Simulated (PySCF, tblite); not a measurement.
# AsH5OSi: changes of charge

Wanted: changes of charge for AsH5OSi (`O[SiH2][AsH2]`).

Programs: tblite 0.8.0 and PySCF 2.14.0, with routines of our own; each step states its level. All values are computed. Atoms count from 0.

## 1. The starting structure

8 atoms, charge 0, multiplicity 1; geometry from: start built from the parent or by distance geometry.

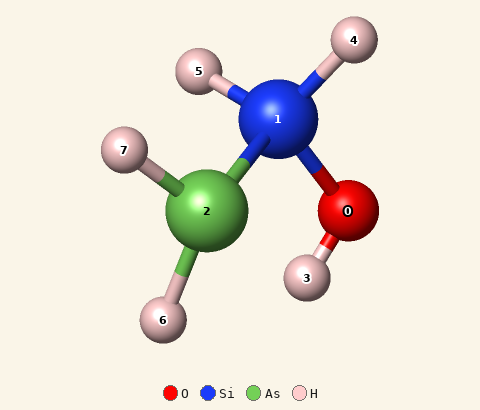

The starting geometry (oxygen red, silicon blue, arsenic green, hydrogen pink).

## 2. Optimising the geometry with GFN2-xTB

What the job is given:

```
{"job": {"kind": "relax", "xc": "GFN2-xTB", "basis": "xTB"}, "charge": 0, "multiplicity": 1}
O     -1.613800     0.991900     0.013700
Si    -0.779700    -0.480500     0.186100
As     1.465900     0.139300     0.367100
H     -1.047700     1.590400    -0.568000
H     -1.192300    -1.096300     1.495600
H     -1.038800    -1.362000    -0.952500
H      1.770900     1.260000    -0.721500
H      2.453700    -1.023900     0.285800
```

On the command line:

```sh
$ OMP_NUM_THREADS=1 python redox_run.py task.json out
```

One launch serves the whole session: the jobs run in the order shown.

What it wrote:

```text
step      E/eV     max force
  0    -291.66884    2.454
  1    -291.88095    1.922
  2    -292.13407    1.654
  3    -292.31847    2.056
  4    -292.48646    1.017
  5    -292.54487    0.861
  6    -292.59538    0.525
  7    -292.60447    0.392
  8    -292.61314    0.324
  9    -292.61678    0.300
 10    -292.63048    0.365
 11    -292.64281    0.388
 12    -292.65516    0.335
 13    -292.66202    0.336
 14    -292.66746    0.260
 15    -292.67105    0.169
 16    -292.67337    0.132
 17    -292.67519    0.116
 18    -292.67692    0.156
 19    -292.67849    0.146
 20    -292.67944    0.078
 21    -292.67982    0.055
 22    -292.68004    0.046
 23    -292.68029    0.059
 24    -292.68063    0.066
 25    -292.68103    0.065
 26    -292.68135    0.053
 27    -292.68157    0.056
 28    -292.68176    0.054
 29    -292.68203    0.056
 30    -292.68244    0.078
 31    -292.68293    0.078
 32    -292.68334    0.062
 33    -292.68363    0.062
 34    -292.68390    0.053
 35    -292.68431    0.067
 36    -292.68494    0.088
 37    -292.68559    0.085
 38    -292.68594    0.053
 39    -292.68608    0.038
 40    -292.68616    0.035
 41    -292.68627    0.041
 42    -292.68648    0.047
 43    -292.68681    0.050
 44    -292.68697    0.041
 45    -292.68706    0.024
 46    -292.68710    0.025
 47    -292.68716    0.031
 48    -292.68726    0.047
 49    -292.68742    0.054
 50    -292.68762    0.043
 51    -292.68779    0.045
 52    -292.68792    0.041
 53    -292.68806    0.055
 54    -292.68822    0.065
 55    -292.68836    0.049
 56    -292.68849    0.056
 57    -292.68862    0.049
 58    -292.68882    0.063
 59    -292.68927    0.098
 60    -292.68983    0.102
 61    -292.69027    0.056
 62    -292.69044    0.046
 63    -292.69051    0.047
 64    -292.69060    0.042
 65    -292.69084    0.035
 66    -292.69111    0.035
 67    -292.69151    0.045
 68    -292.69172    0.030
 69    -292.69181    0.023
 70    -292.69185    0.023
 71    -292.69188    0.022
 72    -292.69207    0.020
 73    -292.69217    0.028
 74    -292.69223    0.011
 75    -292.69227    0.014
 76    -292.69230    0.019
 77    -292.69234    0.020
 78    -292.69237    0.015
 79    -292.69239    0.007
```

The steps of the relaxation: (not every step is listed)

```tsv
step	energy from step 0 (eV)	largest force (eV/Å)
0	0.0000	2.4541
1	-0.2121	1.9215
2	-0.4652	1.6542
3	-0.6496	2.0562
4	-0.8176	1.0173
5	-0.8760	0.8609
6	-0.9265	0.5250
7	-0.9356	0.3921
8	-0.9443	0.3240
14	-0.9986	0.2598
20	-1.0106	0.0780
26	-1.0125	0.0535
32	-1.0145	0.0620
38	-1.0171	0.0532
44	-1.0181	0.0408
50	-1.0188	0.0432
56	-1.0197	0.0562
62	-1.0216	0.0459
68	-1.0229	0.0296
74	-1.0234	0.0108
75	-1.0234	0.0145
76	-1.0235	0.0188
77	-1.0235	0.0197
78	-1.0235	0.0152
79	-1.0236	0.0071
```

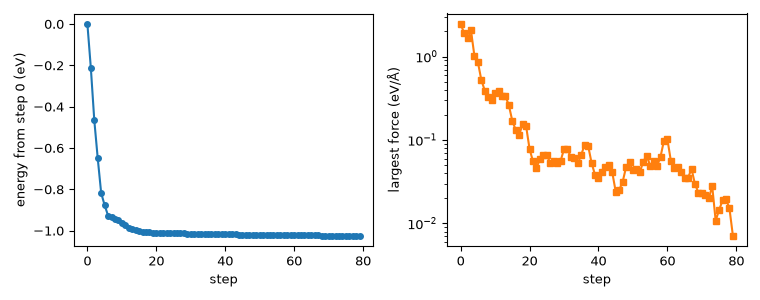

Energy and largest force along the relaxation.

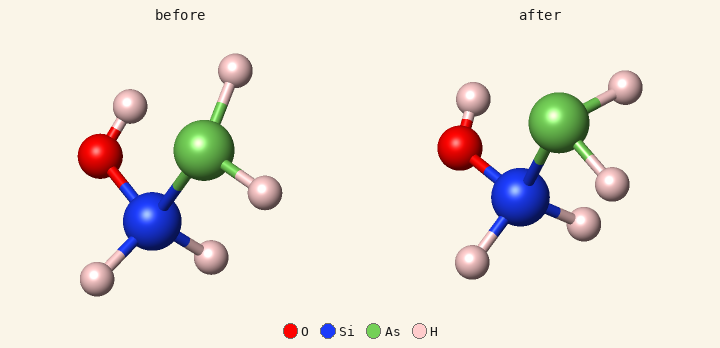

Before and after, at one scale.

Close pairs (by a distance rule), those that changed most:

```tsv
bond	before (Å)	after (Å)	change (Å)
As2–H6	1.592	1.508	-0.084
O0–Si1	1.701	1.634	-0.067
O0–H3	1.008	0.953	-0.055
Si1–H4	1.505	1.461	-0.043
As2–H7	1.528	1.500	-0.029
Si1–H5	1.463	1.472	+0.009
Si1–As2	2.337	2.330	-0.006
```

The final coordinates are the input of the step that follows.

## 3. Harmonic vibrations with GFN2-xTB

What the job is given:

```
{"job": {"kind": "ir", "xc": "GFN2-xTB", "basis": "xTB"}, "charge": 0, "multiplicity": 1}
O     -1.610031     0.922390     0.152529
Si    -0.586226    -0.350912     0.166086
As     1.587695     0.403485     0.534658
H     -1.491026     1.651070    -0.450082
H     -1.117705    -1.112900     1.294036
H     -0.766997    -1.116183    -1.078600
H      1.849970     0.603129    -0.936732
H      2.152435    -0.981254     0.424455
```

What it wrote:

```text
mode    cm-1     km/mol
  1      73.3      0.45
  2     160.0      4.33
  3     218.6    129.80
  4     363.4      8.57
  5     417.7     35.76
  6     601.6     15.59
  7     631.3     28.66
  8     656.9     48.35
  9     734.7    195.93
 10     789.1    254.95
 11     796.0    469.92
 12     869.8    163.91
 13    1010.7    169.47
 14    1871.2    695.01
 15    1930.8    694.59
 16    2157.0    382.65
 17    2262.2    301.60
 18    3671.1     10.70
ZPE 114.933  H(298)-E 133.716  G(298)-E 36.165 kJ/mol  S 327.19 J/(mol K)
```

Which atoms move in the most intense modes:

```tsv
cm⁻¹	km/mol	atoms
735	195.9	H5 49 %, H4 29 %
789	254.9	H4 47 %, H5 44 %
796	469.9	H3 66 %, O0 16 %
1011	169.5	H7 50 %, H6 49 %
1871	695.0	H6 99 %
1931	694.6	H7 99 %
2157	382.6	H5 96 %
2262	301.6	H4 96 %
```

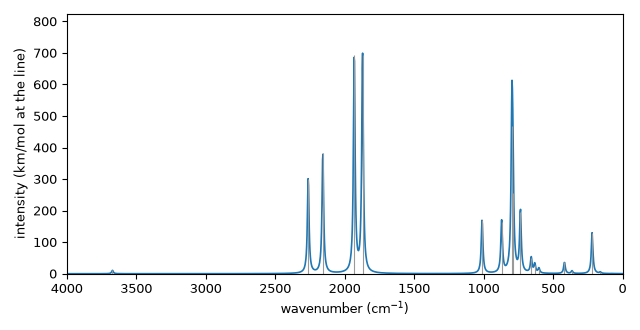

The infrared spectrum from these modes, unscaled. Lines are broadened to a width of 14 cm⁻¹ (Lorentzian).

## 4. Geometry optimisation at B3LYP/6-31G*

Settings changed since step 3:

```diff
@@ -1,2 +1,2 @@
-{"job": {"kind": "ir", "xc": "GFN2-xTB", "basis": "xTB"}, "charge": 0, "multiplicity": 1}
+{"job": {"xc": "B3LYP", "basis": "6-31G*", "grid": 1, "kind": "geom"}, "charge": 0, "multiplicity": 1}
 O     -1.610031     0.922390     0.152529
```

What it wrote:

```text
step   0  E = -2603.37331352  max force = 0.017281
step   1  E = -2603.37756887  max force = 0.005048
step   2  E = -2603.37808652  max force = 0.001469
step   3  E = -2603.37814399  max force = 0.000677
step   4  E = -2603.37819274  max force = 0.001571
step   5  E = -2603.37822014  max force = 0.000735
step   6  E = -2603.37822702  max force = 0.000425
optimisation converged
```

Wall time 26 s (1 thread of Arm Neoverse N1, shared host).

The steps of the relaxation:

```tsv
step	energy from step 0 (eV)	largest force component (eV/Å)
0	0.0000	0.8886
1	-0.1158	0.2596
2	-0.1299	0.0755
3	-0.1314	0.0348
4	-0.1328	0.0808
5	-0.1335	0.0378
6	-0.1337	0.0219
```

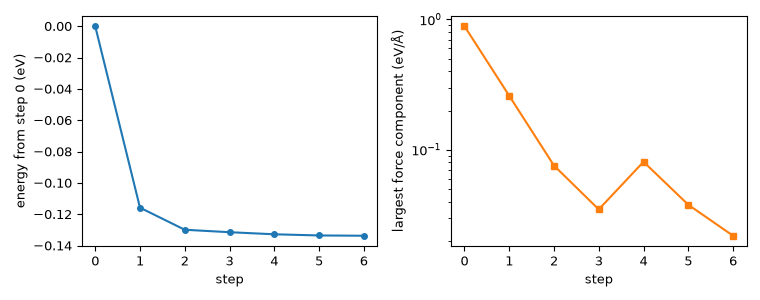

Energy and force, step by step.

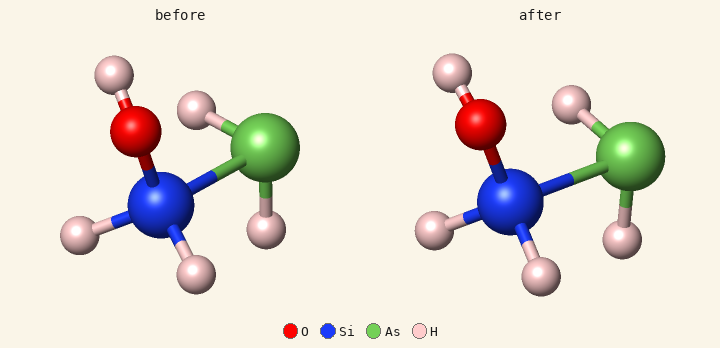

Before and after, at one scale.

Close pairs (by a distance rule), those that changed most:

```tsv
bond	before (Å)	after (Å)	change (Å)
Si1–As2	2.330	2.394	+0.064
As2–H7	1.500	1.538	+0.038
O0–Si1	1.634	1.671	+0.037
As2–H6	1.508	1.537	+0.029
Si1–H4	1.461	1.484	+0.022
Si1–H5	1.472	1.493	+0.021
O0–H3	0.953	0.967	+0.014
```

The end geometry stands in the next job.

```tsv
at the end point	value
point group (found at 0.08 Å tolerance)	C1
rotational constants (GHz, main isotopes)	15.823, 2.205, 2.026
dipole moment (D)	1.72
```

## 5. Harmonic vibrations (AsH5OSi): B3LYP/6-31G*

What the job is given:

```
{"job": {"xc": "B3LYP", "basis": "6-31G*", "grid": 2, "kind": "hessian"}, "charge": 0, "multiplicity": 1}
O     -1.665405     1.001677     0.014986
Si    -0.636530    -0.311304     0.116367
As     1.576944     0.321357     0.773513
H     -1.511428     1.618471    -0.713870
H     -1.193163    -1.165734     1.194020
H     -0.615434    -1.080274    -1.163504
H      1.977246     0.743611    -0.649078
H      2.086487    -1.109539     0.534402
```

What it wrote:

```text
coarse grid: 31288 points
cycle   1  E = -2603.2729188083  dE = -6.505e-01  |g| = 7.451e-01  |ddm| = 2.498e+00
cycle   2  E = -2603.0219727312  dE =  2.509e-01  |g| = 1.332e+00  |ddm| = 1.863e+00
cycle   3  E = -2603.3762496891  dE = -3.543e-01  |g| = 8.605e-02  |ddm| = 1.405e+00
cycle   4  E = -2603.3780041992  dE = -1.755e-03  |g| = 2.294e-02  |ddm| = 1.557e-01
cycle   5  E = -2603.3781925570  dE = -1.884e-04  |g| = 1.218e-02  |ddm| = 5.909e-02
cycle   6  E = -2603.3782266682  dE = -3.411e-05  |g| = 1.352e-03  |ddm| = 1.575e-02
cycle   7  E = -2603.3782269984  dE = -3.302e-07  |g| = 2.590e-04  |ddm| = 1.774e-03
final grid: 63072 points
cycle   8  E = -2603.3781968411  dE = -2.014e-08  |g| = 2.248e-04  |ddm| = 9.145e-04
cycle   9  E = -2603.3781968407  dE =  3.974e-10  |g| = 2.410e-04  |ddm| = 5.468e-04
cycle  10  E = -2603.3781968549  dE = -1.420e-08  |g| = 5.680e-05  |ddm| = 2.813e-04
cycle  11  E = -2603.3781968555  dE = -6.357e-10  |g| = 3.654e-06  |ddm| = 4.895e-05
cycle  12  E = -2603.3781968555  dE = -9.550e-12  |g| = 1.047e-06  |ddm| = 6.269e-06
converged SCF energy = -2603.3781968555

mode    cm-1
  1     106.7
  2     164.5
  3     226.3
  4     353.3
  5     448.6
  6     614.3
  7     666.4
  8     750.3
  9     838.3
 10     900.8
 11     916.5
 12     962.5
 13     997.5
 14    2154.5
 15    2170.9
 16    2211.3
 17    2272.2
 18    3803.5
ZPE 122.967  H(298)-E 141.049  G(298)-E 44.457 kJ/mol  S 323.97 J/(mol K)
```

Run time: 81 s. Hardware: 1 thread of Arm Neoverse N1, shared host; peak memory 1.1 GiB.

Zero-point energy 122.97 kJ/mol (xTB gave 114.93).

## 6. Single point (AsH5OSi): B3LYP-D3(BJ)/ma-def2-TZVP

Geometry: B3LYP/6-31G*.

Settings changed since step 5:

```diff
@@ -1,2 +1,2 @@
-{"job": {"xc": "B3LYP", "basis": "6-31G*", "grid": 2, "kind": "hessian"}, "charge": 0, "multiplicity": 1}
+{"job": {"kind": "sp", "xc": "B3LYP", "basis": "ma-def2-TZVP", "d3": "d3bj", "grid": 2}, "charge": 0, "multiplicity": 1}
 O     -1.665405     1.001677     0.014986
```

What it wrote:

```text
coarse grid: 31288 points
cycle   1  E = -2603.6524783677  dE = -6.619e-01  |g| = 8.639e-01  |ddm| = 2.090e+00
cycle   2  E = -2603.3368208887  dE =  3.157e-01  |g| = 1.524e+00  |ddm| = 1.156e+00
cycle   3  E = -2603.7609649527  dE = -4.241e-01  |g| = 1.743e-01  |ddm| = 8.655e-01
cycle   4  E = -2603.7660215686  dE = -5.057e-03  |g| = 3.162e-02  |ddm| = 1.118e-01
cycle   5  E = -2603.7661000080  dE = -7.844e-05  |g| = 7.939e-03  |ddm| = 2.268e-02
cycle   6  E = -2603.7661147319  dE = -1.472e-05  |g| = 1.848e-03  |ddm| = 9.692e-03
cycle   7  E = -2603.7661156026  dE = -8.706e-07  |g| = 4.432e-04  |ddm| = 2.270e-03
final grid: 63072 points
cycle   8  E = -2603.7661172717  dE = -4.855e-08  |g| = 4.984e-04  |ddm| = 1.786e-03
cycle   9  E = -2603.7661172511  dE =  2.060e-08  |g| = 6.188e-04  |ddm| = 1.161e-03
cycle  10  E = -2603.7661173518  dE = -1.007e-07  |g| = 5.692e-05  |ddm| = 5.844e-04
cycle  11  E = -2603.7661173523  dE = -5.116e-10  |g| = 5.652e-06  |ddm| = 4.274e-05
converged SCF energy = -2603.7661173523
```

It took 7.6 s on 1 thread of Arm Neoverse N1, shared host; peak memory 0.58 GiB.

## 7. Single point (AsH₅OSi+ (doublet)): B3LYP-D3(BJ)/ma-def2-TZVP

Geometry: B3LYP/6-31G*, that of another charge or spin state.

Settings changed since step 6:

```diff
@@ -1,2 +1,2 @@
-{"job": {"kind": "sp", "xc": "B3LYP", "basis": "ma-def2-TZVP", "d3": "d3bj", "grid": 2}, "charge": 0, "multiplicity": 1}
+{"job": {"kind": "sp", "xc": "B3LYP", "basis": "ma-def2-TZVP", "d3": "d3bj", "grid": 2}, "charge": 1, "multiplicity": 2}
 O     -1.665405     1.001677     0.014986
```

What it wrote:

```text
final grid: 63072 points
cycle   1  E = -2603.3821321025  dE =  5.715e-03  |g| = 2.538e-01  |ddm| = 5.922e-01
cycle   2  E = -2603.3396675981  dE =  4.246e-02  |g| = 4.351e-01  |ddm| = 6.427e-01
cycle   3  E = -2603.4164468294  dE = -7.678e-02  |g| = 7.106e-02  |ddm| = 3.382e-01
cycle   4  E = -2603.4182466889  dE = -1.800e-03  |g| = 3.403e-02  |ddm| = 6.398e-02
cycle   5  E = -2603.4187424957  dE = -4.958e-04  |g| = 4.351e-03  |ddm| = 2.514e-02
cycle   6  E = -2603.4187621901  dE = -1.969e-05  |g| = 2.021e-03  |ddm| = 7.952e-03
cycle   7  E = -2603.4187660255  dE = -3.835e-06  |g| = 1.304e-03  |ddm| = 3.784e-03
cycle   8  E = -2603.4187676430  dE = -1.618e-06  |g| = 3.771e-04  |ddm| = 2.318e-03
cycle   9  E = -2603.4187677923  dE = -1.493e-07  |g| = 1.076e-04  |ddm| = 7.091e-04
cycle  10  E = -2603.4187678127  dE = -2.038e-08  |g| = 5.410e-05  |ddm| = 2.976e-04
cycle  11  E = -2603.4187678159  dE = -3.231e-09  |g| = 1.673e-05  |ddm| = 9.330e-05
converged SCF energy = -2603.4187678159
```

Wall time 15 s (1 thread of Arm Neoverse N1, shared host); peak memory 0.58 GiB.

## 8. Geometry optimisation with GFN2-xTB

This step treats AsH₅OSi+ (doublet), labelled `O[SiH2][AsH2+]` (the label fixes atoms and charge, not where charge and spin sit).

What the job is given:

```
{"job": {"kind": "relax", "xc": "GFN2-xTB", "basis": "xTB"}, "charge": 1, "multiplicity": 2}
O     -1.649200     0.995600     0.009700
Si    -0.647300    -0.302600     0.093400
As     1.594400     0.313700     0.776700
H     -1.513900     1.633100    -0.734500
H     -1.196400    -1.169600     1.205400
H     -0.626400    -1.082000    -1.172300
H      1.977700     0.749400    -0.660100
H      2.097900    -1.100500     0.539400
```

What it wrote:

```text
step      E/eV     max force
  0    -279.75763    2.514
  1    -279.90789    1.597
  2    -280.00398    1.095
  3    -280.03612    0.692
  4    -280.07720    0.637
  5    -280.10068    0.589
  6    -280.11698    0.316
  7    -280.12113    0.169
  8    -280.12340    0.184
  9    -280.12716    0.290
 10    -280.13317    0.375
 11    -280.13869    0.292
 12    -280.14223    0.141
 13    -280.14380    0.131
 14    -280.14506    0.157
 15    -280.14737    0.186
 16    -280.14950    0.149
 17    -280.15076    0.079
 18    -280.15129    0.057
 19    -280.15161    0.063
 20    -280.15186    0.073
 21    -280.15221    0.064
 22    -280.15265    0.070
 23    -280.15311    0.071
 24    -280.15340    0.047
 25    -280.15352    0.027
 26    -280.15358    0.029
 27    -280.15366    0.028
 28    -280.15379    0.042
 29    -280.15398    0.047
 30    -280.15416    0.040
 31    -280.15427    0.035
 32    -280.15432    0.024
 33    -280.15436    0.021
 34    -280.15442    0.033
 35    -280.15452    0.042
 36    -280.15465    0.040
 37    -280.15475    0.026
 38    -280.15480    0.016
 39    -280.15483    0.018
 40    -280.15487    0.022
 41    -280.15495    0.035
 42    -280.15510    0.048
 43    -280.15529    0.047
 44    -280.15543    0.030
 45    -280.15548    0.045
 46    -280.15555    0.033
 47    -280.15563    0.028
 48    -280.15598    0.056
 49    -280.15607    0.038
 50    -280.15618    0.072
 51    -280.15630    0.038
 52    -280.15650    0.188
 53    -280.15725    0.104
 54    -280.10800    1.934
 55    -280.15823    0.152
 56    -280.15869    0.136
 57    -280.15477    0.325
 58    -280.14831    1.208
 59    -280.15739    0.226
 60    -280.15804    0.175
 61    -280.04631    2.604
 62    -280.15872    0.114
 63    -280.15927    0.062
 64    -280.15934    0.453
 65    -280.15987    0.180
 66    -280.15973    0.241
 67    -280.16004    0.132
 68    -280.16024    0.095
 69    -280.16163    0.076
 70    -280.10916    1.956
 71    -280.16237    0.091
 72    -280.16313    0.091
 73    -280.11673    1.604
 74    -280.16508    0.114
 75    -280.16641    0.249
 76    -280.16704    0.594
 77    -280.16859    0.352
 78    -280.17023    0.226
 79    -280.17556    0.106
 80    -280.17332    0.698
 81    -280.17858    0.052
 82    -280.17953    0.030
 83    -280.17983    0.211
 84    -280.18034    0.018
 85    -280.18042    0.021
 86    -280.18049    0.020
 87    -280.18050    0.012
 88    -280.18051    0.007
```

Step by step: (not every step is listed) (the energy doesn't fall at every step)

```tsv
step	energy from step 0 (eV)	largest force (eV/Å)
0	0.0000	2.5135
1	-0.1503	1.5971
2	-0.2464	1.0952
3	-0.2785	0.6916
4	-0.3196	0.6371
5	-0.3431	0.5886
6	-0.3594	0.3163
7	-0.3635	0.1687
8	-0.3658	0.1841
15	-0.3897	0.1859
22	-0.3950	0.0699
29	-0.3963	0.0469
36	-0.3970	0.0400
43	-0.3977	0.0466
50	-0.3986	0.0721
57	-0.3971	0.3247
64	-0.4017	0.4527
71	-0.4047	0.0914
78	-0.4126	0.2255
83	-0.4222	0.2112
84	-0.4227	0.0176
85	-0.4228	0.0212
86	-0.4229	0.0203
87	-0.4229	0.0118
88	-0.4229	0.0067
```

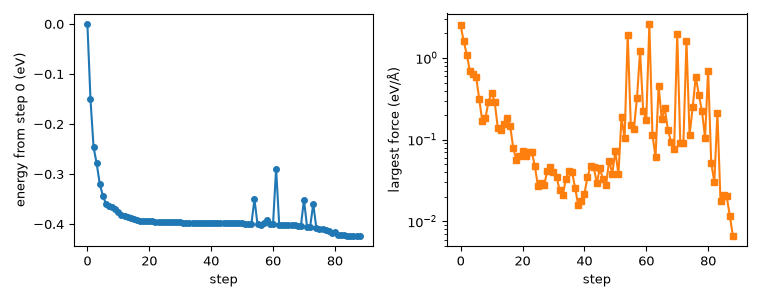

Energy and force, step by step.

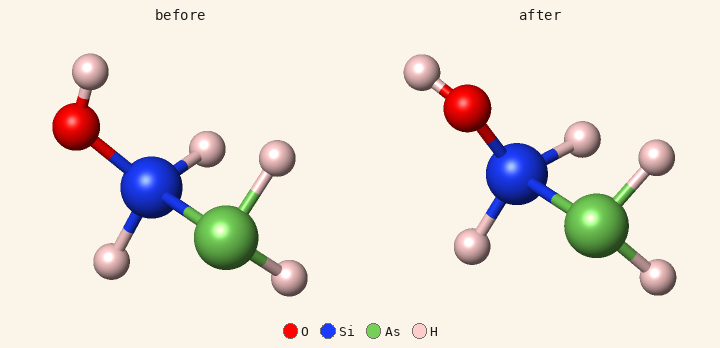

The geometry before (left) and after (right).

Close pairs (by a distance rule), those that changed most:

```tsv
bond	before (Å)	after (Å)	change (Å)
Si1–As2	2.423	2.556	+0.132
O0–Si1	1.642	1.585	-0.057
As2–H6	1.550	1.494	-0.055
Si1–H4	1.513	1.461	-0.053
O0–H3	0.989	0.959	-0.031
As2–H7	1.520	1.495	-0.025
Si1–H5	1.487	1.464	-0.022
```

The next job starts from the end point, and lists it.

## 9. Harmonic vibrations with GFN2-xTB

What the job is given:

```
{"job": {"kind": "ir", "xc": "GFN2-xTB", "basis": "xTB"}, "charge": 1, "multiplicity": 2}
O     -1.247111     1.132229    -0.227434
Si    -0.782466    -0.366083     0.000516
As     1.587507     0.288323     0.697506
H     -2.067420     1.599907    -0.392450
H     -1.294066    -1.038883     1.191659
H     -0.524870    -1.102357    -1.238710
H      2.149101     0.591827    -0.653488
H      2.216158    -1.067872     0.680107
```

What it wrote:

```text
mode    cm-1     km/mol
  1      45.4      4.16
  2     127.0     13.62
  3     196.7     36.32
  4     204.2    133.91
  5     356.6      8.80
  6     368.3     29.87
  7     394.7      3.35
  8     508.8     39.44
  9     551.9    148.88
 10     668.8    212.46
 11     703.6    146.13
 12     995.6     94.67
 13    1021.0    156.99
 14    2005.9    479.30
 15    2009.1    233.53
 16    2230.9     71.54
 17    2270.1    110.32
 18    3549.9    179.92
ZPE 108.911  H(298)-E 130.314  G(298)-E 25.758 kJ/mol  S 350.68 J/(mol K)
```

The strongest bands and the atoms that carry them (share of the mass-weighted mode):

```tsv
cm⁻¹	km/mol	atoms
204	133.9	H3 74 %, O0 13 %
552	148.9	H3 77 %, O0 11 %
669	212.5	H4 46 %, H5 44 %
704	146.1	H5 48 %, H4 46 %
1021	157.0	O0 59 %, Si1 36 %
2006	479.3	H7 61 %, H6 37 %
2009	233.5	H6 61 %, H7 37 %
3550	179.9	H3 94 %
```

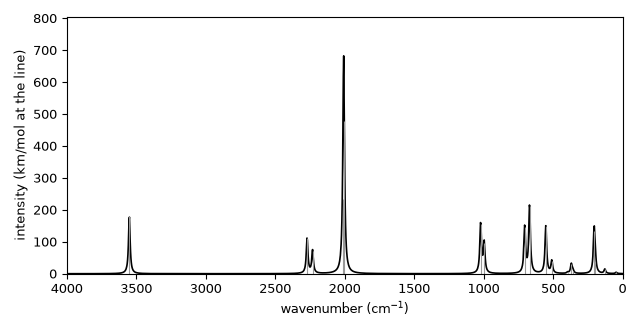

The infrared spectrum from these modes, unscaled. Lines are broadened to a width of 14 cm⁻¹ (Lorentzian).

(Part 1 of 3 ends here.)
